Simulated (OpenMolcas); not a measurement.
**SiO (SMILES O=[Si]): levels of theory compared**

Aim: a comparison of 6 runs (HF/3-21G, B3LYP/6-31G*, BHLYP/def2-TZVPPD, BLYP/def2-TZVPPD, SVWN5/def2-TZVPPD, MP2/def2-TZVPPD) of SiO. 

The results are computed with OpenMolcas 26.06.

1 further run of the same task is left out (set aside as unsound or not needed).

## (1) Starting point

The species is SiO (2 atoms), meant as a singlet with charge 0. SMILES: `O=[Si]`. The coordinates come from a PBE0-D4/def2-TZVP relaxation.

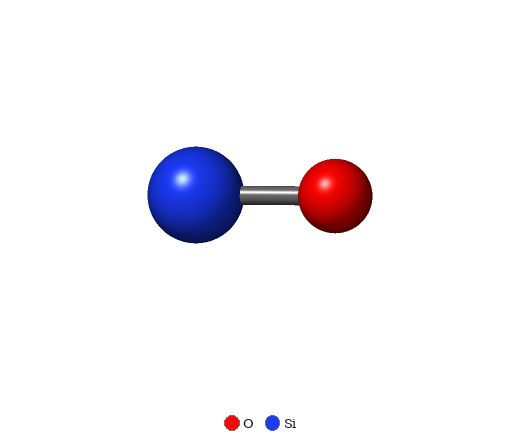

The structure, seen from a chosen angle (oxygen red, silicon blue).

## (2) Energy and gradient at HF/3-21G (run 1)

The input, mol.input:

```
>>> EXPORT MOLCAS_PRINT=2
&gateway
baslib
$CurrDir
coord
2
angstrom
O       -0.640700       0.231500      -0.324000
Si       0.640700      -0.231500       0.324000
basis
3-21G
group
NoSym
&seward
&scf
thresholds
1e-10 1e-07 1e-07 1e-05
prorbitals
1 2
&alaska
```

The basis set 3-21G is read from a file made from the Basis Set Exchange's data (not shown).

Launch:

```console
$ export MOLCAS_MEM=1860
$ pymolcas mol.input > mol.log
```

What it wrote:

```text
--- Start Module: gateway ---
[...]
--- Stop Module: gateway /rc=_RC_ALL_IS_WELL_ ---
[...]
      Basis functions           22
[...]
--- Start Module: scf ---
[...]
       Convergence after  11 Iterations
[...]
::    Total SCF energy                               -361.8448780949
[...]
      Total spin, S                                     0.0000000000
[...]
      Total electronic charge=   22.000000
      Total            charge=   -0.000000
[...]
      Dipole Moment (debye):
      Origin of the operator (angstrom)=    0.1746   -0.0631    0.0883
                   X=  2.4673E+00               Y= -8.9151E-01               Z=  1.2477E+00           Total=  2.9051E+00
      Quadrupole Moment (debye*angstrom):
[...]
--- Stop Module: scf /rc=_RC_ALL_IS_WELL_ ---
--- Start Module: alaska ---
[...]
 *              Molecular gradients               *
 **************************************************
  Irreducible representation: a
 ------------------------------------------------------------------------------------------
                              X                       Y                       Z
 ------------------------------------------------------------------------------------------
  O1                3.30377890949656E-02   -1.19373313180438E-02    1.67071073306806E-02
  SI2              -3.30377890949656E-02    1.19373313180438E-02   -1.67071073306788E-02
 ------------------------------------------------------------------------------------------
--- Stop Module: alaska /rc=_RC_ALL_IS_WELL_ ---
[...]
```

Wall time 1.6 s (1 thread of Arm Neoverse V2, shared host); peak memory 0.37 GiB.

## (3) Energy and gradient at B3LYP/6-31G(d) (spherical functions) (run 2)

The input, mol.xyz:

```xyz
2

O     -0.640700     0.231500    -0.324000
Si     0.640700    -0.231500     0.324000
```

The input, test.input:

```
&GATEWAY
BASLIB
$CurrDir
COORD
mol.xyz
BASIS
6-31Gs
GROUP
NoSym
&SEWARD
GRIDINPUT
Grid=UltraFine
End of Grid
&SCF
KSDFT
B3LYP
THRESHOLDS
1e-10 1e-07 1e-07 1e-05
PRORBITALS
1
&ALASKA
```

The basis set 6-31G* is read from a file made from the Basis Set Exchange's data (not shown).

Launch:

```console
$ export MOLCAS_MEM=1860
$ pymolcas test.input > test.log
```

What it wrote:

```text
--- Start Module: gateway ---
[...]
--- Stop Module: gateway /rc=_RC_ALL_IS_WELL_ ---
[...]
      Basis functions           32
[...]
--- Start Module: scf ---
[...]
       Convergence after  12 Iterations
[...]
::    Total KS-DFT energy                            -364.7163164151
[...]
      Total spin, S                                     0.0000000000
[...]
      Total electronic charge=   22.000000
      Total            charge=   -0.000000
[...]
      Dipole Moment (debye):
      Origin of the operator (angstrom)=    0.1746   -0.0631    0.0883
                   X=  2.2024E+00               Y= -7.9578E-01               Z=  1.1138E+00           Total=  2.5931E+00
      Quadrupole Moment (debye*angstrom):
[...]
--- Stop Module: scf /rc=_RC_ALL_IS_WELL_ ---
[...]
--- Start Module: alaska ---
[...]
 *              Molecular gradients               *
 **************************************************
  Irreducible representation: a
 ------------------------------------------------------------------------------------------
                              X                       Y                       Z
 ------------------------------------------------------------------------------------------
  O1                1.60043026467829E-02   -5.78273148540465E-03    8.09332613948577E-03
  SI2              -1.60043026467829E-02    5.78273148540642E-03   -8.09332613948754E-03
 ------------------------------------------------------------------------------------------
--- Stop Module: alaska /rc=_RC_ALL_IS_WELL_ ---
[...]
```

Run time: 3.9 s. Hardware: 1 thread of Arm Neoverse V2, shared host; peak memory 0.37 GiB.

Runs 3 to 5 aren't shown in full; the table further down has their settings and results.

## (4) The energy at MP2/def2-TZVPPD (run 6)

The input, struct.xyz:

```xyz
2

O     -0.640700     0.231500    -0.324000
Si     0.640700    -0.231500     0.324000
```

The input, job.input:

```
&GATEWAY
BasLib = $CurrDir
Coord = struct.xyz
Basis = def2-TZVPPD
Group = NoSym
&SEWARD
&SCF
Thresholds = 1e-10 1e-07 1e-07 1e-05
PrOrbitals = 1
&MBPT2
Frozen = 6
```

The basis set def2-TZVPPD is read from a file made from the Basis Set Exchange's data (not shown).

Launch:

```console
$ export MOLCAS_MEM=1860
$ pymolcas job.input > job.log
```

What it wrote:

```text
--- Start Module: gateway ---
[...]
--- Stop Module: gateway /rc=_RC_ALL_IS_WELL_ ---
[...]
      Basis functions           88
[...]
--- Start Module: scf ---
[...]
       Convergence after  14 Iterations
[...]
::    Total SCF energy                               -363.8424655057
[...]
      Total spin, S                                     0.0000000000
[...]
      Total electronic charge=   22.000000
      Total            charge=   -0.000000
[...]
      Dipole Moment (debye):
      Origin of the operator (angstrom)=    0.1746   -0.0631    0.0883
                   X=  3.1566E+00               Y= -1.1405E+00               Z=  1.5963E+00           Total=  3.7166E+00
      Quadrupole Moment (debye*angstrom):
[...]
--- Stop Module: scf /rc=_RC_ALL_IS_WELL_ ---
[...]
--- Start Module: mbpt2 ---
[...]
WARNING!
Default frozen orbitals as non valence orbitals is overwritten by user input.
Default values:   3
[...]
       Reference weight ( Cref**2 )         =        0.89210
::    Total MBPT2 energy                             -364.1795735585
[...]
      Total MBPT2 calculations                           0.18      0.20
--- Stop Module: mbpt2 /rc=_RC_ALL_IS_WELL_ ---
[...]
```

Run time: 5.7 s. Hardware: 1 thread of Arm Neoverse V2, shared host; peak memory 0.48 GiB.

## (5) Overview of the runs

| run | level | integration grid | task | energy (Eh) | dipole moment (D) of the reference | HOMO energy (eV) | LUMO energy (eV) | wall time |
| --- | --- | --- | --- | --- | --- | --- | --- | --- |
| 1 | HF/3-21G | – | gradient | -361.844878 | 2.91 | -11.56 | 1.72 | 1.6 s |
| 2 | B3LYP/6-31G* (spherical functions) | UltraFine | gradient | -364.716316 | 2.59 | -8.41 | -1.84 | 3.9 s |
| 3 | BHLYP/def2-TZVPPD | UltraFine | gradient | -364.727588 | 3.46 | -10.07 | -1.16 | 14 s |
| 4 | BLYP/def2-TZVPPD | UltraFine | gradient | -364.774246 | 2.98 | -7.36 | -2.74 | 14 s |
| 5 | SVWN5/def2-TZVPPD | UltraFine | gradient | -363.089922 | 2.97 | -7.60 | -2.99 | 11 s |
| 6 | MP2/def2-TZVPPD | – | energy | -364.179574 | 3.72 | -11.91 | 0.87 | 5.7 s |

## (6) Summary of results

```
                                          quantity          value
                               run 6: total energy  -364.17957 Eh
         run 6: dipole moment (mean-field density)         3.72 D
        run 6: HOMO energy (Hartree–Fock orbitals)      -11.91 eV
        run 6: LUMO energy (Hartree–Fock orbitals)        0.87 eV
      run 6: HOMO–LUMO gap (Hartree–Fock orbitals)       12.77 eV
run 6: correlation energy (6 core orbitals frozen)     -337.1 mEh
```

Over runs 1, 2, 3, 4, 5 the dipole moment (its size) runs from 2.59 D (B3LYP/6-31G*) to 3.46 D (BHLYP/def2-TZVPPD). The two ends differ in method and basis. Over runs 1, 2, 3, 4, 5 the HOMO–LUMO gap runs from 4.61 eV (SVWN5/def2-TZVPPD) to 13.28 eV (HF/3-21G). Totals of different functionals can't be ranked against each other. All runs together took 50 s, the longest 14 s.
